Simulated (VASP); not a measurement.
# How biaxial strain in the (111) plane changes GaSb (F-43m)

How do the elastic response and the band edges of GaSb follow biaxial strain in the (111) plane?

Method: PBEsol; plane waves and PAW (Ga_d, Sb), in the first sound run; inputs show where later runs differ, in VASP 6.6.1.

### 1. Set-up

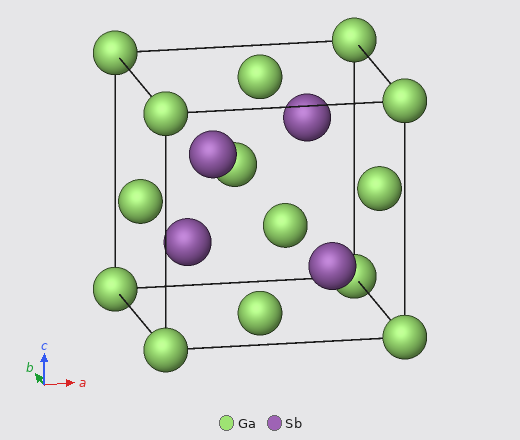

The cell as given, slightly off an axis (gallium green, antimony purple). This picture shows the conventional cell, with its axes. Some periodic images of atoms are drawn too.

### 2. Relax the crystal, PBEsol

The series starts from the cell that this level prefers, so that zero strain is near zero stress.

Level: PBEsol; plane waves and PAW (Ga_d, Sb).

INCAR

```
SYSTEM = GaSb
PREC = Accurate
ENCUT = 450
EDIFF = 1E-07
NELM = 120
ISMEAR = 0
SIGMA = 0.02
LREAL = .FALSE.
ALGO = Normal
GGA = PS
NBANDS = 15
LASPH = .TRUE.
LORBIT = 11
LWAVE = .FALSE.
LCHARG = .FALSE.
KPAR = 16
IBRION = 2
NSW = 40
ISIF = 3
EDIFFG = -0.005
POTIM = 0.4
```

POSCAR

```
GaSb
1.0
    0.0000000000      3.0480000000      3.0480000000
    3.0480000000      0.0000000000      3.0480000000
    3.0480000000      3.0480000000      0.0000000000
Ga Sb
1 1
Direct
    0.0000000000      0.0000000000      0.0000000000
    0.2500000000      0.2500000000      0.2500000000
```

KPOINTS

```
Automatic mesh
0
Gamma
9 9 9
0 0 0
```

Potentials, in the order of the species: Ga_d and Sb (PBE family, release 64).

Run with:

```console
> mpirun -np 16 vasp_std
```

The log of the run:

```text
[banner, memory and clock lines left out]
running   16 mpi-ranks, on    1 nodes
[...]
|                                                                             |
|           W    W    AA    RRRRR   N    N  II  N    N   GGGG   !!!           |
|           W    W   A  A   R    R  NN   N  II  NN   N  G    G  !!!           |
|           W    W  A    A  R    R  N N  N  II  N N  N  G       !!!           |
|           W WW W  AAAAAA  RRRRR   N  N N  II  N  N N  G  GGG   !            |
|           WW  WW  A    A  R   R   N   NN  II  N   NN  G    G                |
|           W    W  A    A  R    R  N    N  II  N    N   GGGG   !!!           |
|                                                                             |
|     For optimal performance we recommend to set                             |
|       NCORE = 2 up to number-of-cores-per-socket                            |
|     NCORE specifies how many cores store one orbital (NPAR=cpu/NCORE).      |
|     This setting can greatly improve the performance of VASP for DFT.       |
[...]
DAV:  13    -0.815028012922E+01    0.19922E-07   -0.42437E-08   910   0.145E-03
   1 F= -.81502801E+01 E0= -.81502785E+01  d E =-.815028E+01
[...]
N       E                     dE             d eps       ncg     rms          rms(c)
DAV:   1    -0.816106315618E+01   -0.10783E-01   -0.13185E-01  1316   0.603E+00    0.575E-01
DAV:   2    -0.815304126665E+01    0.80219E-02   -0.14385E-02  1295   0.220E+00    0.264E-01
DAV:   3    -0.815105582180E+01    0.19854E-02   -0.21951E-03  1330   0.753E-01    0.596E-02
DAV:   4    -0.815084330785E+01    0.21251E-03   -0.23662E-04  1220   0.204E-01    0.201E-02
DAV:   5    -0.815082408184E+01    0.19226E-04   -0.14867E-05  1317   0.457E-02    0.562E-03
DAV:   6    -0.815082352619E+01    0.55566E-06   -0.22602E-06  1323   0.248E-02    0.246E-03
DAV:   7    -0.815082362907E+01   -0.10288E-06   -0.24118E-07  1134   0.556E-03    0.107E-03
DAV:   8    -0.815082367716E+01   -0.48085E-07   -0.26029E-08   721   0.125E-03
   2 F= -.81508237E+01 E0= -.81508002E+01  d E =-.543548E-03
 trial-energy change:   -0.000544  1 .order   -0.000568   -0.001140    0.000003
 step:   0.9969(harm=  0.9973)  dis= 0.00000  next Energy=    -8.150824 (dE=-0.544E-03)
 reached required accuracy - stopping structural energy minimisation
```

The job ended after 5.8 s (16 MPI ranks of Intel Xeon 6975P-C (Granite Rapids), shared host; peak memory 3.1 GiB; 73 s of CPU time).

Lines that name or quote the potential files are left out of all logs, and their timing lines are given in words.

OUTCAR, selected parts (step 2):

```text
  Total       -0.0003826     -0.0003826     -0.0003826     -0.0000000     -0.0000000     -0.0000000
  in kB       -0.0107370     -0.0107370     -0.0107370     -0.0000000     -0.0000000     -0.0000000
  external PRESSURE =      -0.0107370 kB  Pullay stress =       0.0000000 kB

 POSITION                                       TOTAL-FORCE (eV/Angst)
 -----------------------------------------------------------------------------------
      3.05625      0.00000      3.05625        -0.000000     -0.000000      0.000000
      1.52813      1.52813      1.52813         0.000000      0.000000     -0.000000
 -----------------------------------------------------------------------------------
    total drift:                                0.000000      0.000000      0.000000

  FREE ENERGIE OF THE ION-ELECTRON SYSTEM (eV)
  ---------------------------------------------------
  free  energy   TOTEN  =        -8.1508236772 eV

  energy  without entropy=       -8.1507766538  energy(sigma->0) =       -8.15080017

 reached required accuracy - stopping structural energy minimisation

[... 3 further parts left out ...]
[key lines of the parts left out:]
E-fermi :   4.7709
```

This run gave:

| Item | Value |
| --- | --- |
| energy(sigma→0) of the program | -8.1508 eV |
| stress, compression positive | 0.00 along [111], 0.00 across it (mean), GPa |
| volume | 57.095 Å³ |
| ionic steps | 2 |

### 3. Strain along the normal, PBEsol

One member in full: the plane is strained by -1.5 %, and the strain along the normal is moved by secant steps until the normal stress is under 0.012 GPa or five steps are spent; the atoms relax at each step.

This step took 2 runs, each at a new trial strain with the atoms of the one before; the last is shown.

Level: PBEsol; plane waves and PAW (Ga_d, Sb); cell typed or built by script.

INCAR, as its differences from that of step 2:

```diff
@@ -15,7 +15,7 @@
 LCHARG = .FALSE.
-KPAR = 16
-IBRION = 2
-NSW = 40
-ISIF = 3
-EDIFFG = -0.005
-POTIM = 0.4
+KPAR = 4
+IBRION = 1
+NSW = 25
+ISIF = 2
+EDIFFG = -0.004
+POTIM = 0.3
```

POSCAR

```
GaSb
1.0
    0.0452982110      3.0557070120      3.0557070120
    3.0557070120      0.0452982110      3.0557070120
    3.0557070120      3.0557070120      0.0452982110
Ga Sb
1 1
Direct
    0.0011296099      0.0011296099      0.0011296099
    0.2488703901      0.2488703901      0.2488703901
```

KPOINTS is that of step 2.

Run with:

```console
> mpirun -np 4 vasp_std
```

The log of the run:

```text
[banner, memory and clock lines left out]
running    4 mpi-ranks, on    1 nodes
[...]
[... a notice as in an earlier step ...]

 LDA part: xc-table for (Slater+PW92), standard interpolation
 POSCAR, INCAR and KPOINTS ok, starting setup
[...]
entering main loop
       N       E                     dE             d eps       ncg     rms          rms(c)
DAV:   1     0.751921192409E+02    0.75192E+02   -0.80916E+03  2582   0.137E+03
DAV:   2    -0.251091376147E+01   -0.77703E+02   -0.74991E+02  2942   0.282E+02
DAV:   3    -0.814752469860E+01   -0.56366E+01   -0.56112E+01  3082   0.643E+01
DAV:   4    -0.824490649610E+01   -0.97382E-01   -0.97369E-01  3153   0.956E+00
[...]
DAV:  11    -0.814091515649E+01   -0.97702E-05   -0.12474E-05  2907   0.247E-02    0.453E-03
DAV:  12    -0.814091526023E+01   -0.10374E-06   -0.45444E-07  3327   0.626E-03    0.105E-03
DAV:  13    -0.814091523831E+01    0.21913E-07   -0.43383E-08  2262   0.147E-03
   1 F= -.81409152E+01 E0= -.81409152E+01  d E =-.814092E+01
 BRION: g(F)=  0.199E-05 g(S)=  0.000E+00
[...]
N       E                     dE             d eps       ncg     rms          rms(c)
DAV:   1    -0.814091660684E+01   -0.13466E-05   -0.11750E-04  2942   0.769E-02    0.948E-04
DAV:   2    -0.814091680900E+01   -0.20216E-06   -0.20121E-06  3423   0.122E-02    0.391E-04
DAV:   3    -0.814091681363E+01   -0.46321E-08   -0.25402E-08  1849   0.147E-03
   2 F= -.81409168E+01 E0= -.81409168E+01  d E =-.157532E-05
 BRION: g(F)=  0.471E-06 g(S)=  0.000E+00 retain N=  1 mean eig= 1.95
 eig:   1.946
 reached required accuracy - stopping structural energy minimisation
```

The job ended after 18 s (4 MPI ranks; peak memory 0.8 GiB).

Parts of OUTCAR (step 3):

```text
  Total        0.4310157      0.4310157      0.4310157     -0.2153490     -0.2153490     -0.2153490
  in kB       12.3766704     12.3766704     12.3766704     -6.1837757     -6.1837757     -6.1837757
  external PRESSURE =      12.3766704 kB  Pullay stress =       0.0000000 kB

 POSITION                                       TOTAL-FORCE (eV/Angst)
 -----------------------------------------------------------------------------------
      0.00686      0.00686      0.00686        -0.001647     -0.001647     -0.001647
      1.53232      1.53232      1.53232         0.001647      0.001647      0.001647
 -----------------------------------------------------------------------------------
    total drift:                                0.000104      0.000104      0.000103

  FREE ENERGIE OF THE ION-ELECTRON SYSTEM (eV)
  ---------------------------------------------------
  free  energy   TOTEN  =        -8.1409168136 eV

  energy  without entropy=       -8.1409167556  energy(sigma->0) =       -8.14091678

[... 1 part as in an earlier step ...]

[... 3 further parts left out ...]
[key lines of the parts left out:]
E-fermi :   5.1156
```

Numbers from this step:

| Property | Result |
| --- | --- |
| energy(sigma→0) of the program | -8.1409 eV |
| stress, compression positive | 0.00 along [111], 1.86 across it (mean), GPa |
| ionic steps | 2 |

### 4. Band edges, HSE06

Short lines in KPOINTS_OPT sample the zone centre along and across the axis, for masses, and the other valleys.

Level: HSE06; plane waves and PAW (Ga_d, Sb); cell typed or built by script.

INCAR

```
SYSTEM = GaSb
PREC = Accurate
ENCUT = 450
EDIFF = 1E-06
NELM = 100
ISMEAR = 0
SIGMA = 0.02
LREAL = .FALSE.
ALGO = Normal
LHFCALC = .TRUE.
AEXX = 0.25
GGA = PE
HFSCREEN = 0.2
LASPH = .TRUE.
NBANDS = 14
PRECFOCK = Fast
LWAVE = .FALSE.
LCHARG = .FALSE.
KPAR = 4
```

POSCAR

```
GaSb
1.0
    0.0452982110      3.0557070120      3.0557070120
    3.0557070120      0.0452982110      3.0557070120
    3.0557070120      3.0557070120      0.0452982110
Ga Sb
1 1
Direct
    0.0011136783      0.0011136783      0.0011136783
    0.2488863217      0.2488863217      0.2488863217
```

KPOINTS

```
Automatic mesh
0
Gamma
4 4 4
0 0 0
```

KPOINTS_OPT

```
Line mode
6
Line-mode
Reciprocal
  0.00000000   0.00000000   0.00000000
  0.02828644   0.02828644   0.02828644

  0.00000000   0.00000000   0.00000000
 -0.01693950   0.01693950  -0.00000000

  0.31000000   0.31000000   0.00000000
  0.50000000   0.50000000   0.00000000

  0.00000000   0.31000000   0.31000000
  0.00000000   0.50000000   0.50000000

  0.45000000   0.45000000   0.45000000
  0.50000000   0.50000000   0.50000000

  0.45000000   0.00000000   0.00000000
  0.50000000   0.00000000   0.00000000

  0.42500000   0.42500000   0.00000000
  0.42536047   0.44931654   0.02431654

  0.50000000   0.50000000   0.50000000
  0.48306050   0.51693950   0.50000000
```

Run with:

```console
> mpirun -np 4 vasp_std
```

The log of the run:

```text
[banner, memory and clock lines left out]
running    4 mpi-ranks, on    1 nodes
[...]
LDA part: xc-table for (Slater+PW92), standard interpolation
 found WAVECAR, reading the header
 POSCAR, INCAR and KPOINTS ok, starting setup
[...]
reading WAVECAR
 the WAVECAR file was read successfully
 initial charge from wavefunction
 entering main loop
       N       E                     dE             d eps       ncg     rms          rms(c)
DAV:   1    -0.879725734041E+01   -0.87973E+01   -0.25337E+00   498   0.192E+01    0.188E+01
DAV:   2    -0.879949519497E+01   -0.22379E-02   -0.84322E-02   556   0.400E+00    0.126E+01
DAV:   3    -0.879664840359E+01    0.28468E-02   -0.81119E-03   498   0.150E+00    0.767E+00
DAV:   4    -0.879592889597E+01    0.71951E-03   -0.88586E-04   460   0.374E-01    0.459E+00
DAV:   5    -0.879572151379E+01    0.20738E-03   -0.20489E-04   448   0.114E-01    0.274E+00
DAV:   6    -0.879567184848E+01    0.49665E-04   -0.49706E-05   454   0.565E-02    0.163E+00
DAV:   7    -0.879566011476E+01    0.11734E-04   -0.99485E-06   448   0.284E-02    0.972E-01
DAV:   8    -0.879565891423E+01    0.12005E-05   -0.27276E-06   448   0.142E-02    0.578E-01
DAV:   9    -0.879565986813E+01   -0.95390E-06   -0.99283E-07   346   0.744E-03
   1 F= -.87956599E+01 E0= -.87956599E+01  d E =-.136325E-32
 Start KPOINTS_OPT (optional k-point list driver)
k-point batch [1-13\48]
       N       E                     dE             ncg
DAV:   1    -0.105139641109E+03   -0.89151E+03      364
DAV:   2    -0.141988530467E+04   -0.13147E+04      382
DAV:   3    -0.153668734093E+04   -0.11680E+03      430
DAV:   4    -0.154231315399E+04   -0.56258E+01      384
DAV:   5    -0.154241613766E+04   -0.10298E+00      496
DAV:   6    -0.154241889978E+04   -0.27621E-02      438
DAV:   7    -0.154241893804E+04   -0.38263E-04      446
DAV:   8    -0.154241893891E+04   -0.87237E-06      296
[...]
k-point batch [40-48\48]
       N       E                     dE             ncg
DAV:   1     0.181828885325E+04   -0.52417E+04      260
DAV:   2     0.971596799794E+03   -0.84669E+03      276
DAV:   3     0.909051395306E+03   -0.62545E+02      282
DAV:   4     0.907675072086E+03   -0.13763E+01      354
DAV:   5     0.907643119008E+03   -0.31953E-01      386
DAV:   6     0.907641863162E+03   -0.12558E-02      402
DAV:   7     0.907641848773E+03   -0.14389E-04      374
DAV:   8     0.907641848584E+03   -0.18930E-06      276
```

The job ended after 95 s (4 MPI ranks; peak memory 1.1 GiB; 6.1 min of CPU time).

Parts of OUTCAR (step 4):

```text
  LATTYP: Found a trigonal (rhomboedric) cell.
 ALAT       =     4.3216597060
 COS(alpha) =     0.5147675729

 Subroutine GETGRP returns: Found  6 space group operations
 (whereof  6 operations were pure point group operations)

The static configuration has the point symmetry C_3v.

 Found     13 irreducible k-points:

   k-points           NKPTS =     13   k-points in BZ     NKDIM =     64   number of bands    NBANDS=     14

   dimension x,y,z NGX =    30 NGY =   30 NGZ =   30
   dimension x,y,z NGXF=    60 NGYF=   60 NGZF=   60

   ENCUT  =  450.0 eV  33.07 Ry    5.75 a.u.   7.48  7.48  7.48*2*pi/ulx,y,z

   NELECT =      18.0000    total number of electrons

  exchange ACFDT corr.  =         0.00000000  see jH, gK, PRB 81, 115126

 E-fermi :   4.9649

 k-point     1 :       0.0000    0.0000    0.0000
  band No.  band energies     occupation
    ...
      5     -12.9258      2.00000
      6      -7.9968      2.00000
      7       4.5921      2.00000
      8       4.8003      2.00000
      9       4.8003      2.00000
     10       5.8437      0.00000
     11       8.1348      0.00000
     12       8.3075      0.00000
     13       8.3075      0.00000
     14      11.4910      0.00000

 k-point     2 :       0.2500    0.0000   -0.0000
  band No.  band energies     occupation
    ...
      5     -12.9258      2.00000
      6      -7.2884      2.00000
      7       0.4832      2.00000
      8       3.8644      2.00000
      9       3.9971      2.00000
     10       6.2976      0.00000
     11       9.0937      0.00000
     12       9.2169      0.00000
     13      11.0169      0.00000
     14      12.8552      0.00000

 POSITION                                       TOTAL-FORCE (eV/Angst)
 -----------------------------------------------------------------------------------
      0.00686      0.00686      0.00686        -0.014950     -0.014950     -0.014950
      1.53232      1.53232      1.53232         0.014950      0.014950      0.014950
 -----------------------------------------------------------------------------------
    total drift:                               -0.000111     -0.000108     -0.000084

  FREE ENERGIE OF THE ION-ELECTRON SYSTEM (eV)
  ---------------------------------------------------
  free  energy   TOTEN  =        -8.7956598681 eV

  energy  without entropy=       -8.7956598681  energy(sigma->0) =       -8.79565987

[... 1 part as in an earlier step ...]

[... 7 further parts left out ...]
```

This run gave:

* energy(sigma→0) of the program: -8.7957 eV

### 5. The whole series

Hybrid runs start from orbitals of a short PBEsol run, not shown.

The other members went through these steps as far as the tables show, with the same cutoff and, step by step, the same mesh; 35 runs are not shown. The session took 1.6 core hours (wall time by ranks) on a shared machine.

| in-plane strain (%) | strain along the normal (%) | in-plane stress, tension positive (GPa) | energy above the unstrained row (meV/atom) |
| --- | --- | --- | --- |
| -2.000 | 0.974 | -2.527 | 9.018 |
| -1.500 | 0.723 | -1.856 | 5.041 |
| -1.000 | 0.468 | -1.205 | 2.247 |
| -0.500 | 0.225 | -0.572 | 0.584 |
| 0 | 0.000 | 0.002 | 0.000 |
| 0.500 | -0.275 | 0.533 | 0.364 |
| 1.000 | -0.500 | 1.094 | 1.732 |
| 1.500 | -0.728 | 1.634 | 4.080 |
| 2.000 | -0.972 | 2.139 | 7.388 |

Slopes at zero strain, from cubics through all rows: strain ratio -0.486, stress over strain 114 GPa.

Band edges at HSE06, counted from the valence-band top at Γ, with one row partly withheld:

| in-plane strain (%) | gap (eV) | conduction band at Γ (eV) | Δ or X valley along z (eV) | Δ or X valley along x (eV) | L valley along [111] (eV) | L valley along [-111] (eV) | second valence level below the top (eV) | third valence level below the top (eV) |
| --- | --- | --- | --- | --- | --- | --- | --- | --- |
| -2.000 | 1.006 | 1.062 | 1.314 | 1.314 | 1.423 | 1.006 | 0.000 | 0.288 |
| -1.500 | 1.040 | 1.043 | 1.365 | 1.365 | 1.347 | 1.040 | 0.000 | 0.208 |
| -1.000 | 1.017 | 1.017 | 1.411 | 1.411 | 1.272 | 1.073 | 0.000 | 0.132 |
| -0.500 | 0.982 | 0.982 | 1.449 | 1.449 | 1.199 | 1.101 | 0.000 | 0.063 |
| 0 | 0.940 | 0.940 | 1.481 | 1.481 | 1.126 | 1.126 | 0.000 | 0.000 |
| 0.500 | 0.835 | 0.835 | 1.444 | 1.444 | 0.985 | 1.089 | 0.066 | 0.066 |
| 1.000 | 0.735 | 0.735 | 1.414 | 1.414 | ? | 1.057 | 0.117 | 0.117 |
| 1.500 | 0.641 | 0.641 | 1.386 | 1.386 | 0.749 | 1.031 | 0.160 | 0.160 |
| 2.000 | 0.553 | 0.555 | 1.358 | 1.358 | 0.638 | 1.009 | 0.200 | 0.200 |

Conduction masses, in electron masses:

| in-plane strain (%) | conduction mass at Γ, along the axis | conduction mass at Γ, across it | L [111] mass, longitudinal | L [111] mass, transverse along [1-10] |
| --- | --- | --- | --- | --- |
| -2.000 | 0.047 | 0.058 | 1.659 | 0.098 |
| -1.500 | 0.047 | 0.054 | 1.625 | 0.097 |
| -1.000 | 0.047 | 0.051 | 1.632 | 0.096 |
| -0.500 | 0.046 | 0.047 | 1.625 | 0.095 |
| 0 | 0.044 | 0.044 | 1.602 | 0.093 |
| 0.500 | 0.043 | 0.042 | 1.586 | 0.092 |
| 1.000 | 0.040 | 0.039 | 1.543 | 0.091 |
| 1.500 | 0.038 | 0.037 | 1.496 | 0.090 |
| 2.000 | 0.036 | 0.035 | 1.491 | 0.089 |

### 6. A fit to the known rows

The quantity to fit is the splitting of the L valleys ([111] less [-111]) at HSE06: 0.417, 0.307, 0.200, 0.098, 0.000, -0.103, -0.282, -0.371 eV in the rows shown.

A least-squares parabola through the 8 rows shown, with d the strain along the axis less the strain across it, in %: E = 0.002655 d² + 0.1325 d − 5.50e-4 (eV), r.m.s. residual 6.7e-4 eV.

For the withheld row, d = -1.5, the fit gives -0.1933 eV.

### 7. The withheld row

The calculation gives -0.1942 eV, so the prediction is 0.0009 eV too high, within twice the residual of the fit.

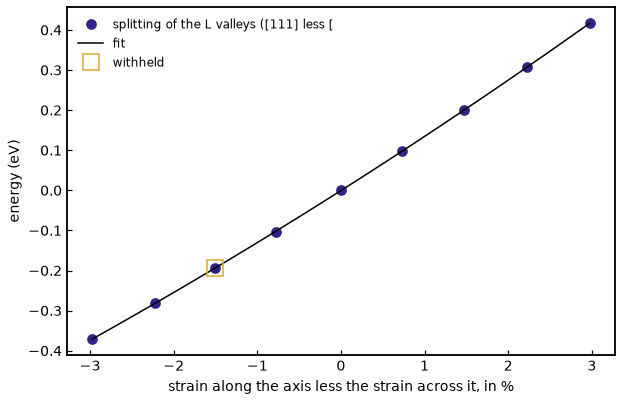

The rows, the fit and the withheld row.

The splitting is Ξu times 8/9 of d, with d as a fraction, so the linear term gives Ξu = 14.9 eV.

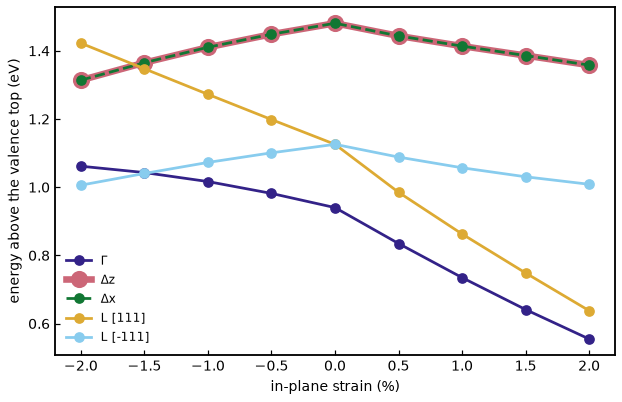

Conduction valleys at HSE06.

### 8. Summary of results

```
ratio of normal to in-plane strain              : -0.486
biaxial modulus                                 : 114 GPa
gap of the unstrained cell, HSE06               : 0.94 eV
shear deformation potential Ξu of the L valleys : 14.9 eV
error of the predicted row                      : 0.9 meV
```

What this shows: As a check, the curvature of the energy gives 112 GPa for the same modulus (energy per volume = M × strain²), 2 % from the slope of the stress. At HSE06 the lowest conduction valley is in turn L, Γ from the first row to the last, and the gap runs between 0.55 and 1.04 eV. The gap at PBEsol is under 0.05 eV in some or all rows and is left out; the elastic columns come from such cells and can be uneven. Hole masses are left out throughout, since the top bands are degenerate or cross in many series; of conduction masses, those of the Γ, L and (for Si and Ge under (001) strain) Δ valleys are kept where they change by under an eighth between rows. HSE06 ran on a coarser mesh than the semilocal levels. Spin-orbit coupling is left out at HSE06, so the valence splittings there lack it. Δ or X levels are the lowest on their line, refined by a parabola unless they lie at X; the gap is read from all points sampled and can differ from the lowest valley by some meV, or by tens of meV where strain moves the valence top off Γ. Temperature, zero-point motion and excitons are left out.

[Lines on the potential files, build, host, timing and source positions are cut from VASP's logs without a mark.]

[Logs are printed without paths, hosts, clocks, repeated set-up lines and the standing remarks that a program may print on its own settings, such as how far it seeks lower states.]

[Hosts, paths, dates, database ids (printed as entryN), source tags and the programs' standing remarks are cut or masked in the printed files.]

[In band tables of VASP the shares of atoms and orbitals are scaled to a sum of 1 inside the atoms' spheres.]
